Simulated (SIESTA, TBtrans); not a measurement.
# Transport through 13 atomic layers of GaAs(001), As-terminated, between Pt(100) leads (relaxed at zero bias, lead layers held), part 2 of 3

Aim: how much does the transmission of 13 atomic layers of GaAs(001), As-terminated, between Pt(100) leads (relaxed at zero bias, lead layers held) hang on the level of theory, and what does each level cost? The current runs along the third cell vector; the first and last atoms are layers of the leads.

SIESTA 5.4.2 and TBtrans 5.4.2; PBE, numerical atomic orbitals (DZP), PseudoDojo norm-conserving files converted to PSML; other levels are named step by step (the session's first sound run).

So far. Step 2 (Relaxing the channel): The path lists 6 of the run's 7 geometries; the energy of the last one is missing from the table. From the first geometry to the last the energy changes by -0.365 eV. Step 3 (One principal layer of the lead): SIESTA lists orbital radii in bohr. The longest on the lead's atoms, 6.39 bohr, is 3.38 Å, so two such orbitals overlap up to 6.77 Å; the nearest atoms of layers two apart are 10.12 Å apart.

## Step 4: The junction at zero bias, case PBE, DZP, periodic

This step: PBE, numerical atomic orbitals (DZP), PseudoDojo norm-conserving files converted to PSML; periodic run of the junction (SIESTA 5.4.2).

System of this step: 13 atomic layers of GaAs(001), As-terminated, between Pt(100) leads as built, then relaxed. The cell holds 39 atoms: 26 Pt, 7 As and 6 Ga. Cell: a = 3.970 Å, b = 3.970 Å, c = 44.887 Å, α = 90.0°, β = 90.0°, γ = 90.0°. Regions: left electrode layer, 8 atoms (8 Pt); scattering region, 23 atoms (10 Pt, 7 As and 6 Ga); right electrode layer, 8 atoms (8 Pt). The structure's axis is c.

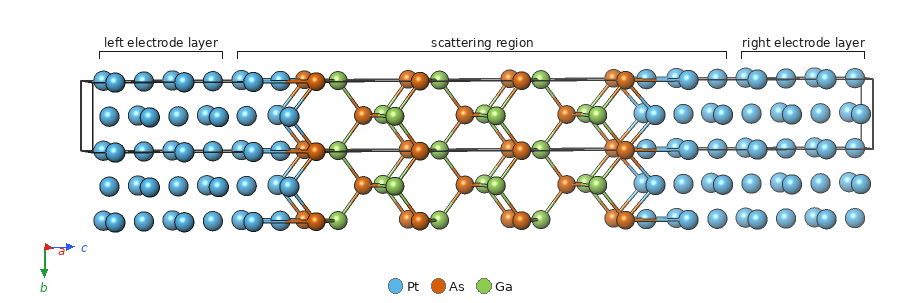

The cell of this step (platinum blue, arsenic orange, gallium green). 1×2×1 cells are drawn. Some periodic images of atoms are drawn too.

The junction runs as a periodic cell, and its Hamiltonian is saved for the transmission.

File DEV.fdf:

```
SystemLabel DEV
NumberOfAtoms 39
NumberOfSpecies 3
%block ChemicalSpeciesLabel
  1 78 Pt
  2 33 As
  3 31 Ga
%endblock ChemicalSpeciesLabel
LatticeConstant 1.0 Ang
%block LatticeVectors
  3.970000 0.000000 0.000000
  0.000000 3.970000 0.000000
  0.000000 0.000000 44.886653
%endblock LatticeVectors
AtomicCoordinatesFormat Ang
%block AtomicCoordinatesAndAtomicSpecies
  0.000000 0.000000 0.992500 1
  1.985000 1.985000 0.992500 1
  1.985000 0.000000 2.977500 1
  0.000000 1.985000 2.977500 1
  0.000000 0.000000 4.962500 1
  1.985000 1.985000 4.962500 1
  1.985000 0.000000 6.947500 1
  0.000000 1.985000 6.947500 1
  0.000000 0.000000 8.939768 1
  1.985000 1.985000 8.890615 1
  1.985000 0.000000 10.833559 1
  0.000000 1.985000 11.007470 1
  -0.000000 -0.000000 12.553160 2
  1.985000 -0.000000 14.151730 3
  1.985000 1.985000 15.603436 2
  0.000000 1.985000 17.075446 3
  -0.000000 -0.000000 18.527397 2
  1.985000 -0.000000 19.989507 3
  1.985000 1.985000 21.450567 2
  -0.000000 1.985000 22.911775 3
  -0.000000 0.000000 24.373824 2
  1.985000 0.000000 25.825944 3
  1.985000 1.985000 27.297933 2
  0.000000 1.985000 28.750297 3
  0.000000 -0.000000 30.349736 2
  1.985000 0.000000 31.896224 1
  0.000000 1.985000 32.071157 1
  -0.000000 0.000000 33.966754 1
  1.985000 1.985000 34.019206 1
  1.985000 -0.000000 35.975390 1
  0.000000 1.985000 35.955211 1
  0.000000 0.000000 37.939153 1
  1.985000 1.985000 37.939153 1
  1.985000 0.000000 39.924153 1
  0.000000 1.985000 39.924153 1
  0.000000 0.000000 41.909153 1
  1.985000 1.985000 41.909153 1
  1.985000 0.000000 43.894153 1
  0.000000 1.985000 43.894153 1
%endblock AtomicCoordinatesAndAtomicSpecies
XC.Functional GGA
XC.Authors PBE
PAO.BasisSize DZP
PAO.EnergyShift 0.01 Ry
PAO.SplitNorm 0.15
Mesh.Cutoff 300 Ry
ElectronicTemperature 300 K
Spin non-polarized
MaxSCFIterations 200
SCF.MustConverge true
SCF.DM.Tolerance 0.0001
SCF.H.Tolerance 0.001 eV
SCF.Mixer.Method Pulay
SCF.Mixer.Weight 0.05
SCF.Mixer.History 10
WriteMullikenPop 1
%block kgrid.MonkhorstPack
  8 0 0 0.0
  0 8 0 0.0
  0 0 2 0.0
%endblock kgrid.MonkhorstPack
%block TS.Elecs
  Left
  Right
%endblock TS.Elecs
%block TS.Elec.Left
  HS ELEC.TSHS
  DM-init bulk
  chemical-potential Left
  semi-inf-direction -A3
  electrode-position 1
  bulk true
  Eta 0.0001 eV
  Out-of-core false
  tbt.Out-of-core false
%endblock TS.Elec.Left
%block TS.Elec.Right
  HS ELEC.TSHS
  DM-init bulk
  chemical-potential Right
  semi-inf-direction +A3
  electrode-position end -1
  bulk true
  Eta 0.0001 eV
  Out-of-core false
  tbt.Out-of-core false
%endblock TS.Elec.Right
%block TS.ChemPots
  Left
  Right
%endblock TS.ChemPots
%block TS.ChemPot.Left
  mu V/2
  contour.eq
    begin
      C-Left
      T-Left
    end
%endblock TS.ChemPot.Left
%block TS.Contour.C-Left
  part circle
  from -120.0 eV + V/2 to -10 kT + V/2
  points 40
  method g-legendre
%endblock TS.Contour.C-Left
%block TS.Contour.T-Left
  part tail
  from prev to inf
  points 10
  method g-fermi
%endblock TS.Contour.T-Left
%block TS.ChemPot.Right
  mu -V/2
  contour.eq
    begin
      C-Right
      T-Right
    end
%endblock TS.ChemPot.Right
%block TS.Contour.C-Right
  part circle
  from -120.0 eV - V/2 to -10 kT - V/2
  points 40
  method g-legendre
%endblock TS.Contour.C-Right
%block TS.Contour.T-Right
  part tail
  from prev to inf
  points 10
  method g-fermi
%endblock TS.Contour.T-Right
TS.Elecs.Neglect.Principal true
TS.Contours.Eq.Pole 2.5 eV
%block TS.Contours.nEq
  neq
%endblock TS.Contours.nEq
%block TS.Contour.nEq.neq
  part line
  from -|V|/2 - 5 kT to |V|/2 + 5 kT
  delta 0.02 eV
  method mid-rule
%endblock TS.Contour.nEq.neq
Diag.ParallelOverK true
SaveElectrostaticPotential true
DM.UseSaveDM true
SolutionMethod diagon
TS.HS.Save true
```

Launch:

```
> OMP_NUM_THREADS=1 mpirun -n 8 siesta DEV.fdf > periodic.scf0.out
```

What it wrote:

```text
[set-up: chosen lines alone; mixer, timer, moment and ruler lines and repeats of a warning are left out throughout]
                           *  WELCOME TO SIESTA  *
reinit: Reading from file DEV.fdf
reinit: System Label: DEV
Semicore shell(s) with  8 electrons included in the valence for Pt
Semicore shell(s) with 10 electrons included in the valence for As
Semicore shell(s) with 10 electrons included in the valence for Ga
# WARNING: This information might be incomplete!
siesta: System type = bulk
initatomlists: Number of atoms, orbitals, and projectors:     39   728  1066
redata: Spin configuration                          = none
redata: Mesh Cutoff                                 =   300.0000 Ry
redata: Max. number of SCF Iter                     =      200
Total number of electrons:   651.000000
siesta: k-grid: Number of k-points = 77
Attempting to read DM from file... Failed...
InitMesh: MESH = 48 x 48 x 480 = 1105920
InitMesh: Mesh cutoff (required, used) =   300.000   316.046 Ry
[...]
iscf     Eharris(eV)        E_KS(eV)     FreeEng(eV)     dDmax    Ef(eV) dHmax(eV)
   scf:    1  -105119.837870  -118406.165638  -118406.250032  0.994638  0.017426583.384094
   scf:    2  1256180.487714   301828.860083   301828.823767 50.209718 -1.200216**********
   scf:    3  -129591.800142  -123920.500955  -123920.561541 50.329035 -1.720923140.080101
   scf:    4  -120647.083073  -123846.767966  -123846.842338  0.707594 -1.672473263.407539
   scf:    5  -124116.980597  -124062.361661  -124062.448657  0.120154 -1.668184246.519258
   scf:    6  -124215.797675  -124913.109611  -124913.207491  0.415049 -1.617358 65.304993
   scf:    7  -124494.467322  -124895.750846  -124895.845772  0.277545 -1.761782 83.650730
   scf:    8  -122635.450345  -124388.337932  -124388.413546  0.385314 -1.718045204.013361
   scf:    9  -124039.170997  -124227.822808  -124227.887753  0.099379 -1.729231228.094319
   scf:   10  -124986.946521  -124654.424246  -124654.512869  0.121622 -1.869657147.563766
   scf:   11  -124534.055373  -124613.579018  -124613.670326  0.166273 -1.994814170.095910
   scf:   12  -125173.272774  -125013.492093  -125013.604300  0.245872 -2.352059 42.873488
   scf:   13  -124880.170538  -125005.349765  -125005.462663  0.148837 -2.455340 39.123776
   scf:   14  -125052.193213  -125035.064696  -125035.179267  0.089040 -2.481382 13.682426
   scf:   15  -125038.192303  -125040.255634  -125040.369485  0.063672 -2.529585  9.944446
   scf:   16  -125039.368190  -125040.100342  -125040.215911  0.039592 -2.612622 11.465598
   scf:   17  -125039.846068  -125041.109617  -125041.222790  0.037405 -2.642145  9.008991
   scf:   18  -125043.034213  -125042.513390  -125042.627683  0.009995 -2.655181  2.000029
   scf:   19  -125042.647906  -125042.620119  -125042.734972  0.005913 -2.669265  0.461979
   scf:   20  -125042.621129  -125042.621976  -125042.737183  0.002801 -2.677408  0.387019
   scf:   21  -125042.626256  -125042.624510  -125042.739915  0.002602 -2.680482  0.293356
   scf:   22  -125042.627010  -125042.626060  -125042.741574  0.001563 -2.681821  0.267871
   scf:   23  -125042.640253  -125042.635082  -125042.750617  0.005303 -2.677481  0.126846
   scf:   24  -125042.635491  -125042.635343  -125042.750911  0.000463 -2.677456  0.111792
   scf:   25  -125042.635145  -125042.635339  -125042.751064  0.001312 -2.678818  0.092021
   scf:   26  -125042.634745  -125042.635328  -125042.751130  0.000727 -2.679624  0.104376
   scf:   27  -125042.635448  -125042.635462  -125042.751342  0.000704 -2.680332  0.024759
   scf:   28  -125042.635419  -125042.635443  -125042.751361  0.000282 -2.680881  0.024795
   scf:   29  -125042.635445  -125042.635449  -125042.751386  0.000183 -2.681161  0.018980
   scf:   30  -125042.635444  -125042.635449  -125042.751394  0.000083 -2.681090  0.014366
   scf:   31  -125042.635430  -125042.635441  -125042.751410  0.000189 -2.681119  0.008038
   scf:   32  -125042.635431  -125042.635437  -125042.751419  0.000144 -2.681051  0.005630
   scf:   33  -125042.635429  -125042.635434  -125042.751425  0.000155 -2.680887  0.008293
   scf:   34  -125042.635427  -125042.635431  -125042.751427  0.000066 -2.680840  0.003706
   scf:   35  -125042.635427  -125042.635429  -125042.751428  0.000035 -2.680829  0.002394
   scf:   36  -125042.635415  -125042.635422  -125042.751429  0.000044 -2.680845  0.002478
   scf:   37  -125042.635413  -125042.635418  -125042.751429  0.000031 -2.680884  0.002548
   scf:   38  -125042.635410  -125042.635414  -125042.751430  0.000027 -2.680906  0.001545
   scf:   39  -125042.635403  -125042.635408  -125042.751431  0.000050 -2.680964  0.001284
   scf:   40  -125042.635405  -125042.635407  -125042.751431  0.000031 -2.680967  0.002175
   scf:   41  -125042.635408  -125042.635407  -125042.751431  0.000042 -2.680947  0.001098
   scf:   42  -125042.635411  -125042.635409  -125042.751431  0.000015 -2.680919  0.000774
SCF Convergence by DM+H criterion
max |DM_out - DM_in|         :     0.0000149210
max |H_out - H_in|      (eV) :     0.0007739983
SCF cycle converged after 42 iterations
[...]
siesta: E_KS(eV) =          -125042.6354
[...]
Max    0.384535    constrained
[...]
siesta: Final energy (eV):
siesta:  Band Struct. =  -19695.844677
siesta:       Kinetic =   51136.046973
siesta:       Hartree =  216825.153541
siesta:         Edftu =       0.000000
siesta:       Eso     =       0.000000
siesta:    Ext. field =       0.000000
siesta:         Exch. =  -23325.261854
siesta:         Corr. =   -1430.989278
siesta:     Bulk bias =       0.000000
siesta:   Exch.-corr. =  -24756.251132
siesta:  Ion-electron = -487167.601912
siesta:       Ion-ion =  118920.017120
siesta:       Ekinion =       0.000000
siesta: D3 dispersion =       0.000000
siesta:         Total = -125042.635409
siesta:         Fermi =      -2.680919
[...]
WARNING: BASIS_ENTHALPY and BASIS_HARRIS_ENTHALPY files are deprecated. They will be removed in future releases.
[...]
Job completed
Job completed
```

The job ended after 25 min (8 MPI ranks of Arm Neoverse N1, shared host; peak memory 2.8 GiB).

This step gave:

| Property | Result |
| --- | --- |
| free energy | -125042.7514 eV |
| Fermi energy | -2.681 eV |
| orbitals | 728 |
| lead step | -0.003602 eV |

This run is periodic; the leads' self-energies come in only at the next step. Counted from each run's Fermi level, the end layer's on-site energies lie 0.0036 eV from those of the bulk electrode, a small step on average.

## Step 5: T(E) at 0 V, case PBE, DZP, periodic

This step: PBE, numerical atomic orbitals (DZP), PseudoDojo norm-conserving files converted to PSML; Hamiltonian of the periodic cell between leads' self-energies (TBtrans 5.4.2).

With the Hamiltonian fixed, the transmission follows on an energy grid along the real axis; no further self-consistency is needed.

File TBT.fdf:

```
TS.Voltage 0 eV
TBT.HS DEV.TSHS
%block TBT.k
  14 0 0 0.0
  0 14 0 0.0
  0 0 1 0.0
%endblock TBT.k
%block TBT.Contour.line
  from -1.02 eV to 1.02 eV
  delta 0.04 eV
  method mid-rule
%endblock TBT.Contour.line
TBT.T.Bulk true
TBT.DOS.Gf true
TBT.T.Eig 0
TBT.Elecs.Eta 0.0001 eV
%include DEV.fdf
```

Launch:

```
> OMP_NUM_THREADS=1 mpirun -n 8 tbtrans TBT.fdf > periodic.tbt0.out
```

What it wrote:

```text
[set-up: chosen lines alone; mixer, timer, moment and ruler lines and repeats of a warning are left out throughout]
                           *  WELCOME TO TBtrans  *
reinit: Reading from file TBT.fdf
reinit: System Label: DEV
tbt: Number of transport k-points = 100
tbt: Electronic temperature (reference)             =  300.0000 K
tbt: No applied bias
tbt:           >> Electrodes <<
tbt: >> Left
tbt:   Chemical shift                               =    0.000000 eV
tbt:   Electronic temperature                       =  300.000000 K
tbt:   Electrode self-energy imaginary Eta          =  0.1000E-03 eV
tbt: >> Right
tbt:   Chemical shift                               =    0.000000 eV
tbt:   Electronic temperature                       =  300.000000 K
tbt:   Electrode self-energy imaginary Eta          =  0.1000E-03 eV
ts:              >> TBtrans contour <<
 Left principal cell is perfect!
 Right principal cell is perfect!
Region (23): [A]-device
  [ 9 -- 31 ]
  [ 1 -- 8 ]
  [ 9 -- 14 ]
  [ 32 -- 39 ]
  [ 25 -- 31 ]
Region (4): [TRI] device region
tbt: [memory] sum of electrode and sparse: 16.313 MB
tbt: Estimated file size of DEV.TBT.nc: 14.232 MB
[...]
Currents (ensure entire Fermi function window):
Left -> Right, V [V] / I [A]:  0.00000     V /  0.00000     A
Left -> Right, V [V] / P [W]:  0.00000     V /  0.00000     W
```

Run time: 7.5 min. Hardware: 8 MPI ranks; peak memory 0.48 GiB.

This step gave:

```yaml
transmission_at_the_fermi_level: 0.03645
open_channels_of_the_lead: 4.118
conductance: 0.03299 G₀
conductance_per_area: 1.62e13 S/m²
```

One spin. The transmission by energy, zero at the Fermi level:

| energy (eV) | transmission |
| --- | --- |
| -1.000 | 0.0591 |
| -0.920 | 0.0512 |
| -0.840 | 0.0726 |
| -0.800 | 0.0526 |
| -0.720 | 0.0223 |
| -0.600 | 0.0203 |
| -0.520 | 0.0188 |
| -0.400 | 0.0192 |
| -0.320 | 0.0216 |
| -0.200 | 0.0239 |
| -0.120 | 0.0267 |
| -0.080 | 0.0444 |
| 0.000 | 0.0365 |
| 0.120 | 0.0347 |
| 0.160 | 0.0494 |
| 0.200 | 0.0394 |
| 0.320 | 0.0437 |
| 0.400 | 0.0352 |
| 0.480 | 0.0470 |
| 0.600 | 0.0754 |
| 0.720 | 0.0920 |
| 0.800 | 0.107 |
| 0.880 | 0.130 |
| 1.000 | 0.177 |

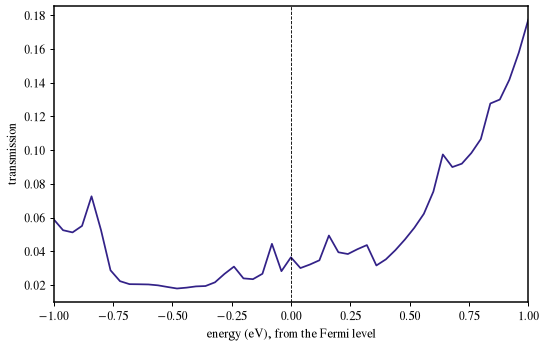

Transmission against energy.

At the mean Fermi level; k in fractions of b1, b2. Transmission by k, the first 40 of 100 rows:

| k1 | k2 | weight | t |
| --- | --- | --- | --- |
| -0.4286 | 0 | 0.0102 | 0.1097 |
| -0.3571 | 0 | 0.0102 | 0.06722 |
| -0.2857 | 0 | 0.0102 | 0.04905 |
| -0.2143 | 0 | 0.0102 | 0.07844 |
| -0.1429 | 0 | 0.0102 | 0.03061 |
| -0.07143 | 0 | 0.0102 | 0.2966 |
| 0 | 0 | 0.005102 | 0.5293 |
| 0.5 | 0 | 0.005102 | 0.06575 |
| -0.4286 | 0.07143 | 0.0102 | 0.07618 |
| -0.3571 | 0.07143 | 0.0102 | 0.05443 |
| -0.2857 | 0.07143 | 0.0102 | 0.01647 |
| -0.2143 | 0.07143 | 0.0102 | 0.09484 |
| -0.1429 | 0.07143 | 0.0102 | 0.1798 |
| -0.07143 | 0.07143 | 0.0102 | 0.007034 |
| 0 | 0.07143 | 0.0102 | 0.2864 |
| 0.07143 | 0.07143 | 0.0102 | 0.007034 |
| 0.1429 | 0.07143 | 0.0102 | 0.1798 |
| 0.2143 | 0.07143 | 0.0102 | 0.09484 |
| 0.2857 | 0.07143 | 0.0102 | 0.01647 |
| 0.3571 | 0.07143 | 0.0102 | 0.05443 |
| 0.4286 | 0.07143 | 0.0102 | 0.07618 |
| 0.5 | 0.07143 | 0.0102 | 0.02783 |
| -0.4286 | 0.1429 | 0.0102 | 0.001771 |
| -0.3571 | 0.1429 | 0.0102 | 0.001311 |
| -0.2857 | 0.1429 | 0.0102 | 0.002132 |
| -0.2143 | 0.1429 | 0.0102 | 0.002864 |
| -0.1429 | 0.1429 | 0.0102 | 0.04466 |
| -0.07143 | 0.1429 | 0.0102 | 0.239 |
| 0 | 0.1429 | 0.0102 | 0.0308 |
| 0.07143 | 0.1429 | 0.0102 | 0.239 |
| 0.1429 | 0.1429 | 0.0102 | 0.04466 |
| 0.2143 | 0.1429 | 0.0102 | 0.002864 |
| 0.2857 | 0.1429 | 0.0102 | 0.002132 |
| 0.3571 | 0.1429 | 0.0102 | 0.001311 |
| 0.4286 | 0.1429 | 0.0102 | 0.001771 |
| 0.5 | 0.1429 | 0.0102 | 6.97e-4 |
| -0.4286 | 0.2143 | 0.0102 | 7.60e-6 |
| -0.3571 | 0.2143 | 0.0102 | 4.53e-5 |
| -0.2857 | 0.2143 | 0.0102 | 9.07e-4 |
| -0.2143 | 0.2143 | 0.0102 | 0.001575 |

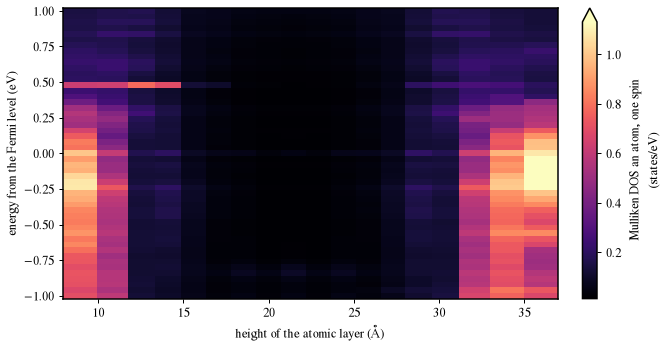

Mulliken DOS an atom, one spin over height of the atomic layer and energy from the Fermi level.

One spin. Table of open channels of the lead by energy, zero at the Fermi level:

| energy (eV) | open channels of the lead |
| --- | --- |
| -1.000 | 3.94 |
| -0.880 | 3.98 |
| -0.760 | 3.92 |
| -0.640 | 4.12 |
| -0.520 | 4.26 |
| -0.400 | 4.26 |
| -0.280 | 4.67 |
| -0.160 | 4.99 |
| -0.040 | 4.44 |
| 0.000 | 4.12 |
| 0.040 | 3.74 |
| 0.160 | 2.80 |
| 0.280 | 2.37 |
| 0.400 | 1.86 |
| 0.520 | 1.58 |
| 0.640 | 1.70 |
| 0.760 | 1.74 |
| 0.880 | 1.70 |
| 1.000 | 1.70 |

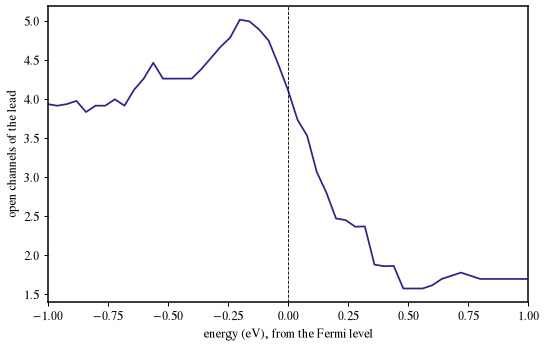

Open channels of the lead, plotted against energy.

The density of states, device has structure finer than the step of the table below, so its rows give means over 0.2 eV, whole bins alone (the curve runs from -1 to 1 eV). Peaks (eV: height): -0.24: 10.6, 0.00: 9.85, 0.48: 6.36.

One spin; device region. Table of density of states, device by energy, zero at the Fermi level; means over each step:

| energy (eV) | density of states, device (states/eV) |
| --- | --- |
| -0.8 | 7.03 |
| -0.6 | 7.60 |
| -0.4 | 8.09 |
| -0.2 | 9.61 |
| 0.0 | 8.43 |
| 0.2 | 6.26 |
| 0.4 | 4.29 |
| 0.6 | 3.08 |
| 0.8 | 2.72 |

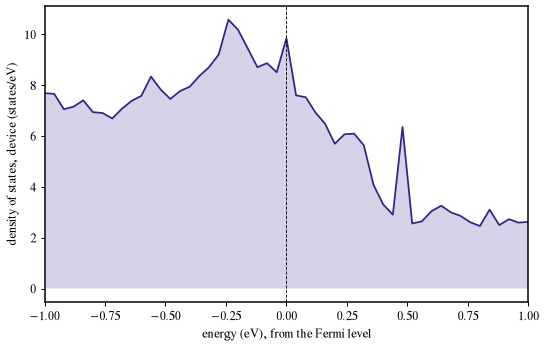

Density of states, device against energy.

The conductance is 0.0330 G0. By hand: With G0 = 2e²/h = 77.48 µS, G = 0.0330 × 77.48 µS = 2.56 µS, a resistance of 391 kΩ a cell. Per area that is a resistance of 0.0617 Ω µm². The largest transmission lies at normal incidence, 0.53.

(Continued in part 3 of 3.)

[Logs are printed without paths, hosts, clocks, repeated set-up lines and the standing remarks that a program may print on its own settings, such as how far it seeks lower states.]

[Hosts, paths, dates, database ids (printed as entryN), source tags and the programs' standing remarks are cut or masked in the printed files.]

[The hand estimate by Mott's formula is printed only where it lies within 25 % of the full integral.]
